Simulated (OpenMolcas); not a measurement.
# Excited-state calculation of CH$_{4}$OZn (part 1 of 3)

System: CH$_{4}$OZn, SMILES [CH3][Zn][OH].
Method: CASSCF/ANO-RCC-VDZ, DKH2 (OpenMolcas 26.06).

The geometry comes from this level: PBE0-D4/def2-TZVP.

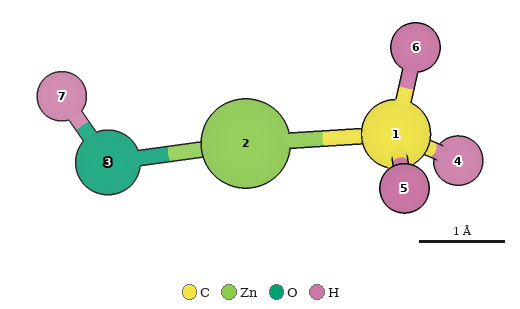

*The structure as given in the input (ball-and-stick view, seen at a tilt; atoms are numbered from 1 in the order of the input). Sticks mark near contacts.*

Bond lengths as drawn: C–H 1.09 Å, C–Zn 1.92 Å, H–O 0.96 Å and O–Zn 1.78 Å.

Results in brief:

| quantity | value |
| --- | --- |
| outcome | converged |
| total energy | −1909.325261 hartree |
| CASSCF energy | −1909.325261 hartree |
| basis functions | 53 |
| hardware | 1 thread of AMD EPYC (Zen 3), 176 GiB of memory available, shared host |
| wall time | 14 s |
| peak memory | 0.16 GiB |

Remarks:

Further notes kept with the run: an active orbital turned away from the chosen space.

Input:
```
&GATEWAY
COORD
7
angstrom
C       -0.984000       0.656300      -0.330100
Zn       0.573500      -0.400800       0.047300
O        2.028700      -1.399800       0.276400
H       -1.755800       0.047700      -0.805700
H       -0.734800       1.481900      -0.999900
H       -1.397000       1.075000       0.590000
H        2.330400      -1.528500       1.176300
BASIS
ANO-RCC-VDZ
GROUP
NoSym
RICD
&SEWARD
&RASSCF
FILEORB
$CurrDir/step1.ScfOrb
SPIN
1
NACTEL
4 0 0
INACTIVE
22
RAS2
5
CIROOT
6 6 1
ORBLISTING
Nothing
ORBAPPEAR
Compact
```

Command:
```bash
export MOLCAS_MEM=1860
pymolcas step2.input > step2.log
```

The program's output:
```
--- Start Module: gateway ---

                                              &GATEWAY

                       available to each process: 1.9 GB of memory, 1 thread

++    Symmetry information:
      ---------------------

                    Character Table for C1

                             E
                    a        1  x, y, xy, Rz, z, xz, Ry, yz, Rx, I
--

++    Basis set information:
      ----------------------

      Basis set label: C.ANO-RCC...3S2P.

      Electronic valence basis set:
      ------------------
      Associated Effective Charge   6.000000 au
      Associated Actual Charge      6.000000 au
      Nuclear Model: Point charge

      Shell  nPrim  nBasis  Cartesian Spherical Contaminant
         s      14       3        X
         p       9       2        X

      Basis set label: ZN.ANO-RCC...5S4P2D.

      Electronic valence basis set:
      ------------------
      Associated Effective Charge  30.000000 au
      Associated Actual Charge     30.000000 au
      Nuclear Model: Point charge

      Shell  nPrim  nBasis  Cartesian Spherical Contaminant
         s      21       5        X
         p      15       4        X
         d      10       2                 X

      Basis set label: O.ANO-RCC...3S2P.

      Electronic valence basis set:
      ------------------
      Associated Effective Charge   8.000000 au
      Associated Actual Charge      8.000000 au
      Nuclear Model: Point charge

      Shell  nPrim  nBasis  Cartesian Spherical Contaminant
         s      14       3        X
         p       9       2        X

      Basis set label: H.ANO-RCC...2S.

      Electronic valence basis set:
      ------------------
      Associated Effective Charge   1.000000 au
      Associated Actual Charge      1.000000 au
      Nuclear Model: Point charge

      Shell  nPrim  nBasis  Cartesian Spherical Contaminant
         s       8       2        X
--

++    Molecular structure info:
      -------------------------

                    ************************************************
                    **** Cartesian Coordinates / bohr, angstrom ****
                    ************************************************

     Center  Label                x              y              z                     x              y              z
        1      C1              -1.859491       1.240227      -0.623799             -0.984000       0.656300      -0.330100
        2      ZN2              1.083758      -0.757402       0.089384              0.573500      -0.400800       0.047300
        3      O3               3.833687      -2.645239       0.522320              2.028700      -1.399800       0.276400
        4      H4              -3.317981       0.090140      -1.522552             -1.755800       0.047700      -0.805700
        5      H5              -1.388571       2.800385      -1.889537             -0.734800       1.481900      -0.999900
        6      H6              -2.639947       2.031456       1.114938             -1.397000       1.075000       0.590000
        7      H7               4.403818      -2.888446       2.222885              2.330400      -1.528500       1.176300

                    ***************************************
                    *    InterNuclear Distances / bohr    *
                    ***************************************

               1 C1            2 ZN2           3 O3            4 H4            5 H5            6 H6
    1 C1       0.000000
    2 ZN2      3.627928        0.000000
    3 O3       6.987325        3.363551        0.000000
    4 H4       2.063408        4.763609        7.925286        0.000000
    5 H5       2.063481        4.763023        7.921102        3.347048        0.000000
    6 H6       2.063580        4.763976        8.008159        3.344367        3.344259        0.000000
    7 H7       8.023627        4.485083        1.810005        9.084407        9.100911        8.663002

               7 H7
    7 H7       0.000000

                    *******************************************
                    *    InterNuclear Distances / angstrom    *
                    *******************************************

               1 C1            2 ZN2           3 O3            4 H4            5 H5            6 H6
    1 C1       0.000000
    2 ZN2      1.919817        0.000000
    3 O3       3.697533        1.779914        0.000000
    4 H4       1.091909        2.520793        4.193881        0.000000
    5 H5       1.091947        2.520483        4.191667        1.771182        0.000000
    6 H6       1.091999        2.520988        4.237735        1.769763        1.769706        0.000000
    7 H7       4.245920        2.373404        0.957813        4.807261        4.815995        4.584263

               7 H7
    7 H7       0.000000

                    **************************************
                    *    Valence Bond Angles / degree    *
                    **************************************
                          Atom centers                 Phi
                      4 H4       1 C1       5 H5       108.39
                      4 H4       1 C1       6 H6       108.26
                      5 H5       1 C1       6 H6       108.26
--

            Nuclear Potential Energy            171.56152885 au

--- Stop Module: gateway /rc=_RC_ALL_IS_WELL_ ---
--- Module gateway spent 3 seconds ---

--- Start Module: seward ---

                                              &SEWARD

                       available to each process: 1.9 GB of memory, 1 thread

               SEWARD will generate:
                  Multipole Moment integrals up to order  2
                  Kinetic Energy integrals
                  Nuclear Attraction integrals (point charge)
                  One-Electron Hamiltonian integrals
                  Velocity integrals
                  Relativistic Douglas-Kroll-Hess integrals:
                    - Parametrization         : EXP
                    - DKH order of Hamiltonian: 2
                    - DKH order of Properties : 0
                         - multipole moment operators
                         - electric potential operators
                         - contact operators
                  Orbital angular momentum around (  1.0976  -0.7691   0.0678 )
                  Velocity quadrupole around (  1.0976  -0.7691   0.0678 )
                  Atomic mean-field integrals
                  RI decomposed two-electron repulsion integrals stored Cholesky style
                   - acCD auxiliary basis
                   - CD Threshold:   1.00E-04

                   Integrals are discarded if absolute value <: 1.00E-14
                   Integral cutoff threshold is set to       <: 1.00E-16

            Nuclear Potential Energy            171.56152885 au

      Basis set specifications :
      Symmetry species         a
      Basis functions           53

--- Stop Module: seward /rc=_RC_ALL_IS_WELL_ ---
--- Module seward spent 2 seconds ---

--- Start Module: rasscf ---

                                              &RASSCF

                       available to each process: 1.9 GB of memory, 1 thread

      Header of the ONEINT file:
      --------------------------

      OrdInt status: non-squared

      Cartesian coordinates in angstrom:
      -----------------------------------------------------
      No.  Label        X            Y            Z
      -----------------------------------------------------
       1   C1        -0.98400000   0.65630000  -0.33010000
       2   ZN2        0.57350000  -0.40080000   0.04730000
       3   O3         2.02870000  -1.39980000   0.27640000
       4   H4        -1.75580000   0.04770000  -0.80570000
       5   H5        -0.73480000   1.48190000  -0.99990000
       6   H6        -1.39700000   1.07500000   0.59000000
       7   H7         2.33040000  -1.52850000   1.17630000
      -----------------------------------------------------
      Nuclear repulsion energy =  171.56152885

++    Wave function specifications:
      -----------------------------

      Number of closed shell electrons          44
      Number of electrons in active shells       4
      Max number of holes in RAS1 space          0
      Max nr of electrons in RAS3 space          0
      Number of inactive orbitals               22
      Number of active orbitals                  5
      Number of secondary orbitals              26
      Spin quantum number                      0.0
      State symmetry                             1
--

++    Orbital specifications:
      -----------------------

      Symmetry species                           1
                                                 a
      Frozen orbitals                            0
      Inactive orbitals                         22
      Active orbitals                            5
      RAS1 orbitals                              0
      RAS2 orbitals                              5
      RAS3 orbitals                              0
      Secondary orbitals                        26
      Deleted orbitals                           0
      Number of basis functions                 53
--

++    CI expansion specifications:
      ----------------------------

      Number of CSFs                            50
      Number of spin combinations               55
      Number of determinants                   100
      Number of root(s) required                 6
      Root chosen for geometry opt.              6
      CI roots used                              1     2     3     4     5     6
      weights                                0.167 0.167 0.167 0.167 0.167 0.167
      highest root included in the CI            6
      max. size of the explicit Hamiltonian     50
--

++    Optimization specifications:
      ----------------------------

      RASSCF algorithm: LK RI/DF
      Maximum number of macro iterations       200
      Maximum number of SX iterations          100
      Threshold for RASSCF energy            1.000E-08
      Threshold for max MO rotation          1.000E-01
      Threshold for max BLB element          1.000E-04
      Level shift parameter                  5.000E-01
      Make Quasi-Newton update
--

      The MO-coefficients are taken from the file:
      step1.ScfOrb
      Title: SCF orbitals

      Total molecular charge    0.00

      ************************************************************************************************************************
      *                                            Wave function control section                                             *
      ************************************************************************************************************************

                                         RASSCF iterations: Energy and convergence statistics
                                         ----------------------------------------------------
```
